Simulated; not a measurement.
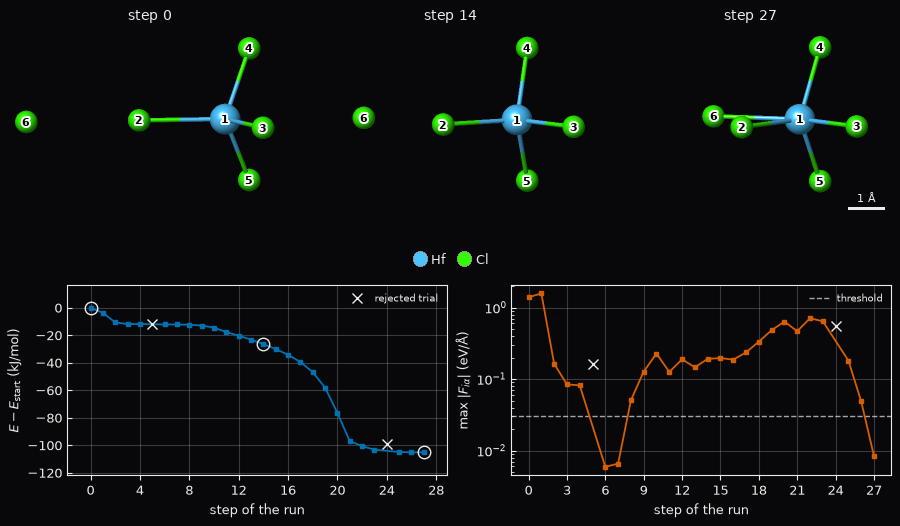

Frames of a relaxation of HfCl5 (multiplicity 2), marked on the history of the run. A ball-and-stick model, seen face on.

The run was meant to prepare an end point of a later path (reaction) calculation, from a guessed geometry; whether the relaxed structure still is that end point isn't judged here.

Computed with UKS PBE/def2-SVP. Set-up: collinear spin; force threshold 0.03 eV/Å; at most 50 steps.

**Describe the path.**

Over 25 accepted moves (27 points after the start) the energy falls by 105.0 kJ/mol. The largest force component goes from 1.4 to 0.0084 eV/Å. The line search rejected the trial steps at points 5, 24 of the run, counted from 0. The forces were under the threshold at step 6 (counted from 0), but the run went on from there. Cl6 moves most after the best rigid fit: 2.82 Å. Largest moves by element: Cl 2.82 Å, Hf 0.72 Å. Among the contacts that change: Hf1–Cl6 5.708 → 2.558 Å, Cl2–Cl6 3.235 → 2.705 Å, Hf1–Cl2 2.472 → 2.513 Å, Hf1–Cl3 2.331 → 2.366 Å. New bonds form, among them: Hf1–Cl6 (5.71 → 2.56 Å). Bond angles that change, for instance: Cl2–Hf1–Cl3 110.6° → 84.6°, Cl2–Hf1–Cl4 110.7° → 123.4°, Cl3–Hf1–Cl4 108.2° → 101.9°. Cost: 2.6 min on 4 threads of Arm Neoverse V1, on a shared host, peak memory 0.37 GiB. From step 0 to 14: Cl6 moves most (1.44 Å), energy −26.3 kJ/mol. From step 14 to 27: Cl6 moves most (1.41 Å), energy −78.7 kJ/mol.

| step | E − E(0), kJ/mol | largest force component, eV/Å | note |
| --- | --- | --- | --- |
| 0 | 0.00 | 1.3947 |  |
| 1 | -3.52 | 1.5780 |  |
| 2 | -10.59 | 0.1637 |  |
| 3 | -11.75 | 0.0844 |  |
| 4 | -11.75 | 0.0817 |  |
| 5 | -11.47 | 0.1633 | rejected |
| 6 | -12.07 | 0.0059 |  |
| 7 | -12.08 | 0.0066 |  |
| 8 | -12.26 | 0.0506 |  |
| 9 | -12.85 | 0.1274 |  |
| 10 | -14.34 | 0.2275 |  |
| 11 | -17.60 | 0.1258 |  |
| 12 | -20.17 | 0.1889 |  |
| 13 | -23.10 | 0.1462 |  |
| 14 | -26.34 | 0.1918 |  |
| 15 | -29.90 | 0.1968 |  |
| 16 | -34.09 | 0.1870 |  |
| 17 | -39.34 | 0.2365 |  |
| 18 | -46.69 | 0.3342 |  |
| 19 | -58.00 | 0.4830 |  |
| 20 | -76.31 | 0.6378 |  |
| 21 | -96.86 | 0.4672 |  |
| 22 | -100.46 | 0.7097 |  |
| 23 | -103.12 | 0.6434 |  |
| 24 | -98.85 | 0.5520 | rejected |
| 25 | -104.77 | 0.1817 |  |
| 26 | -105.01 | 0.0488 |  |
| 27 | -105.05 | 0.0084 |  |

Limits of the set-up: the start holds two separate molecules, 3.2 Å apart at their closest, whose relative position is a soft coordinate and is computed without a dispersion correction.
